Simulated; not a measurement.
# Run report: BaSi$_{2}$, field-gradient calculation

System: BaSi$_{2}$ (3 atoms in the cell).
Method: DFT, PBEsol, all-electron PAW with datasets made for the crystal, scalar-relativistic, no spin polarisation.

It belongs to a series of runs on one base structure; here: crystal datasets.

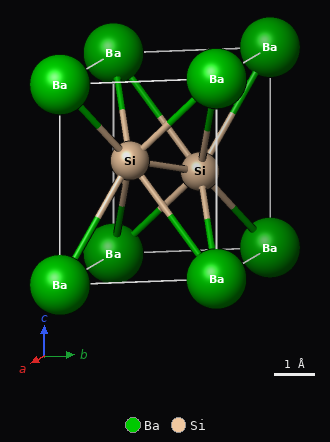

*The structure as given in the input (ball-and-stick view of the cell of the calculation, seen slightly off an axis).*

**The input**
```yaml
crystal:
  lattice:
    - [4.0347534344, 0.0, 0.0]
    - [-2.0173767172, 3.4941989722, 0.0]
    - [0.0, 0.0, 5.1942990805]
  atoms:
    - { symbol: Ba, position: [0.0, 0.0, 0.0] }
    - { symbol: Si, position: [0.3333333333, 0.6666666667, 0.4419328546] }
    - { symbol: Si, position: [0.6666666667, 0.3333333333, 0.5580671454] }
kpoints:
  mp_grid: { grid: [10, 10, 7] }
scf:
  occupations: { method: fermi_dirac, width: 0.05 }
hamiltonian:
  xc: pbesol
  pseudopotentials: { kind: all_electron, datasets: crystal }
output:
  forces: true
  stress: true
  eigenvalues: true
  efg: { contact_densities: true }
```

Machine: 1 thread of Arm Neoverse V2, 256 GiB of memory available, shared host.

Launched with:
```bash
dft run input.yaml --threads 1 --pin off --max-ram 3072MiB --backend cpu --events-out ev --progress --plain --runs-dir out
```

**Output**
```
hamiltonian.pseudopotentials.datasets: crystal makes datasets for this crystal and solves the spheres of its atoms anew in each pass: cutoff 220.0 eV, the density's 880.0 eV; recipe ea9e443f2d58.33, for an error of 0.50 meV an atom under PBE, 1.5 meV for the cell; an energy difference from a run of another recipe may be off by several times the error for the cell, under r2SCAN by more, where some 0.1 meV an atom stays at smaller errors; Si in spheres of 1.201 Å, 4 of its electrons in bands; Ba in spheres of 1.376 Å, 10 of its electrons in bands
band count auto-derived: 14 (N_el = 18.0; filled up to band 9; 13 by the electrons, moments and atoms)
Ba: output.efg is read without spin–orbit coupling, which moves field gradients at and beside such atoms by some per cent and up to a factor of two; PAW files take it under magnetization.noncollinear and magnetization.spin_orbit
Engine: dft, aarch64-unknown-linux-gnu
Pseudopotentials: kind: all_electron
Pseudopotential: Ba, paw, valence charge 10, recommended cutoff 220 eV (normal), crystal/all_electron/pbesol/scalar/gaussian/Ba, Koelling and Harmon's equation, gaussian nucleus
Pseudopotential: Si, paw, valence charge 4, recommended cutoff 220 eV (normal), crystal/all_electron/pbesol/scalar/gaussian/Si, Koelling and Harmon's equation, gaussian nucleus
Functional definition: PBEsol
  exchange = pbesol_x
  correlation = pbesol_c
Crystal: 3 atoms, lattice volume = 73.230 Å³
Basis set: ecut = 220 eV, 541 PW (Γ), exchange–correlation on 40×40×54 points (8 copies of the dense FFT grid, shifted against one another)
Bands: 14, of which v1, the nominal top of the filled ones, is band 9 counted from 1 (8 counted from 0)
Symmetry: 12 space group operations
Space group: P-3m1 (ITA 164), of the structure as read, at distance tolerance 4.2e-5 Å
k-points: 80 of 700
Non-local potential: Ba, projectors of the file, l = 0: 2, l = 1: 2, l = 2: 2, l = 3: 2
Non-local potential: Si, projectors of the file, l = 0: 1, l = 1: 1
PAW form: soft (Blöchl's): semilocal exchange-correlation on the pseudo side does not see the compensation charge
PAW one-centre angular grid: Ba, 194 points (default); XC on its mesh's 1851 points in the sphere
PAW one-centre angular grid: Si, 110 points (default); XC on its mesh's 1955 points in the sphere
Initial density: superposition of atomic densities (neutral atoms: chi_scale 0, normalization atom)
Initial wavefunctions: pseudopotential atomic-orbital guess
Functional: x = pbesol(κ = 0.804, μ = 0.12345679012345678), c = pbesol(β = 0.046)
iter 1 solved again at ethr=2.90e-3 eV; its pass at ethr=1.00e-1 eV (dr2=5.22e-1 eV) is discarded
SCF iter   1: F=—  HF=-237042.707809 eV  |F-HF|=—  |Δ(HF+E_count)|=         —  Δρ=2.60e-2  dr2=5.25e-1  ethr=2.90e-3  ⟨swp⟩=4.9  Hψ=7677  notcnv=1
preconditioner: auto → none  [metal: Δε(μ)=0.048 eV  Ē_g=10.321 eV  σ=0.050 eV  W_gap=0.22  n_scr=8 (ndim 8)  ℏωp=17.4 eV  f_vac=0.003  D(μ)=1.16/eV (n_scr^D=2)  sad-step TF]
SCF iter   2: F=—  HF=-237042.645338 eV  |F-HF|=—  |Δ(HF+E_count)|=   6.25e-2  Δρ=1.58e-2  dr2=2.01e-1  ethr=2.90e-3  ⟨swp⟩=2.0  Hψ=2242  notcnv=0  defer=2
iter 3 solved again at ethr=2.37e-5 eV; its pass at ethr=1.12e-3 eV (dr2=4.27e-3 eV) is discarded
SCF iter   3: F=—  HF=-237042.614942 eV  |F-HF|=—  |Δ(HF+E_count)|=   3.04e-2  Δρ=2.15e-3  dr2=4.93e-3  ethr=2.37e-5  ⟨swp⟩=3.7  Hψ=6273  notcnv=0  defer=7
SCF iter   4: F=—  HF=-237042.613975 eV  |F-HF|=—  |Δ(HF+E_count)|=   9.68e-4  Δρ=8.72e-4  dr2=2.05e-3  ethr=2.37e-5  ⟨swp⟩=3.7  Hψ=3078  notcnv=0  defer=6
SCF iter   5: F=—  HF=-237042.613540 eV  |F-HF|=—  |Δ(HF+E_count)|=   4.35e-4  Δρ=4.23e-4  dr2=5.37e-4  ethr=1.14e-5  ⟨swp⟩=3.4  Hψ=3109  notcnv=0  defer=5
SCF iter   6: F=—  HF=-237042.613408 eV  |F-HF|=—  |Δ(HF+E_count)|=   1.32e-4  Δρ=1.84e-4  dr2=8.99e-5  ethr=2.99e-6  ⟨swp⟩=2.7  Hψ=1943  notcnv=0  defer=1
SCF iter   7: F=—  HF=-237042.613398 eV  |F-HF|=—  |Δ(HF+E_count)|=   9.51e-6  Δρ=3.71e-5  dr2=1.62e-6  ethr=4.99e-7  ⟨swp⟩=3.2  Hψ=2182  notcnv=0  defer=1
SCF iter   8: F=-237042.613399 eV  HF=-237042.613399 eV  |F-HF|=3.10e-8  |Δ(HF+E_count)|=   5.63e-7  Δρ=1.04e-5  dr2=7.16e-8  ethr=9.00e-9  ⟨swp⟩=4.1  Hψ=3148  notcnv=0  defer=1
SCF 1 converged in 8 iterations: F = -237042.613397 eV  dr2 = 7.16e-8
  Residual-converged pass: ⟨swp⟩=5.3  Hψ=3604  notcnv=0  max |occ|·‖R‖ = 6.3e-6 eV (tolerance 6.5e-6 eV)  dr2=7.85e-8  dr2_onsite=5.67e-8  max |Δocc| = 1.0e-8
  greatest PAW one-centre occupation: 0.949 electrons in one spin orbital (limit 2), on the Ba atom at site 0 (counted from 0), in its partial waves of l = 0
SCF converged after 8 iterations
Free energy (F): -237042.613397 eV
Harris-Foulkes:  -237042.613397 eV  (|F-HF|=3.10e-8)
Internal energy: -237042.603675 eV  (E = F + TS)
E sigma→0 (E₀):  -237042.608536 eV
Entropy (-TS):   -0.009722 eV (-3.241 meV/atom)
Past the cutoff: the bands carry plane waves up to 1.75 times it, of which those up to 1.5 times it add -0.000186 eV an atom, each by itself; the spheres take 0.000041 eV an atom off the energy for waves past 1.75 times it
By the cutoff:   a pressure is off by up to 0.004 GPa (1.2 times the spheres' own share and the shells' term, over an atom's volume, and 0.004 GPa: a bound that held against runs at twice the plane waves)
Past the cutoffs: a stress includes 0.0002 GPa for waves and charges beyond them, in addition to the slope of what the spheres take
In the spheres:  the bands' charges fall short by 2.3e-6 e at most (sound up to 1e-3)
Fermi energy:    11.342421 eV
--- Per-component energies (eV) ---
  E_band       = 26.682235
  E_kinetic    = 300.695515
  E_local      = -201.418974  (includes V_loc(G=0)·N_el)
  E_nonlocal   = -15.117586
  E_hartree    = 90.631180
  E_xc         = -221.450073
  E_vxc        = -280.235837  (∫ρ·V_xc dr)
  E_paw        = -237393.678883  (= ΣΔE_a)
  E_vpaw       = -1219.028348  (= ΣTr[D̂ρ^β])
  E_ewald      = -862.787420
  E_smearing   = -0.009722  (= −TS)
  E_closure    = 1260.522565  (closes the sum)
  Σ components = -237042.613397   (vs F -237042.613397, Δ=0.00e0)
  The terms above E_closure are by the made datasets' own strengths, without shells solved beside the bands.
--- Forces (eV/Å), atoms counted from 1 ---
  atom   1  Ba    -0.00000000    -0.00000000     0.00000000
  atom   2  Si    -0.00000000    -0.00000000    -0.00750780
  atom   3  Si     0.00000000     0.00000000     0.00750780
  max |Σ_I F_I| component: 9.25e-18 eV/Å
--- Stress (GPa, compression-positive) ---
        0.021287       0.000000      -0.000000
        0.000000       0.021287       0.000000
       -0.000000       0.000000       0.019974
  P = ⅓ Tr σ = 0.0208 GPa (0.208 kbar)
--- PAW observables at the nuclei: V_zz in 10²¹ V/m², potentials from the cell's mean, atoms counted from 1 ---
  atom   1  Ba V_zz =    -0.063156   η = 0.0000   by run symmetry: allowed
            electrostatic potential = -9621.598711 V   contact ρ = 2062263.295504 e/Å³
  atom   2  Si V_zz =    -2.344889   η = 0.0000   by run symmetry: allowed
            electrostatic potential = -1360.219599 V   contact ρ = 12772.281680 e/Å³
  atom   3  Si V_zz =    -2.344889   η = 0.0000   by run symmetry: allowed
            electrostatic potential = -1360.219599 V   contact ρ = 12772.281680 e/Å³
--- Band table (eV; the first three rows and the last of 80) ---
  k-point 0: bands = ["-16.2531", "-1.8006", "-1.0787", "-1.0787", "0.2418", "8.6153", "9.4012", "9.4012", "10.2963", "11.5364", "13.2643", "13.2643"]
  k-point 1: bands = ["-16.2522", "-1.9498", "-1.0768", "-1.0768", "0.4936", "8.1309", "9.4378", "9.4378", "10.7410", "11.5943", "12.9487", "12.9487"]
  k-point 2: bands = ["-16.2501", "-2.2113", "-1.0724", "-1.0724", "1.0113", "7.3388", "9.5264", "9.5264", "11.4149", "11.8516", "12.4661", "12.4661"]
  k-point 79: bands = ["-16.1314", "-1.8866", "-1.6917", "-1.6471", "2.7302", "3.5134", "7.2336", "9.8156", "10.0764", "13.5552", "14.5264", "14.6410"]
```

**Key numbers**

- outcome: converged
- space group (tolerance 0.01 Å): P-3m1 (164)
- electrons in bands (core shells apart): 18
- free energy: −237042.6134 eV
- Fermi energy: 11.342 eV
- pressure: 0.02 GPa
- field gradient V_zz (10²¹ V/m²): Ba −0.0632, Si −2.34, Si −2.34
- largest force (length of the vector): 0.008 eV/Å
- wall time: 10 s
- peak memory: 0.49 GiB

**Remarks**

Warnings of the run: the field gradients leave out spin–orbit coupling.
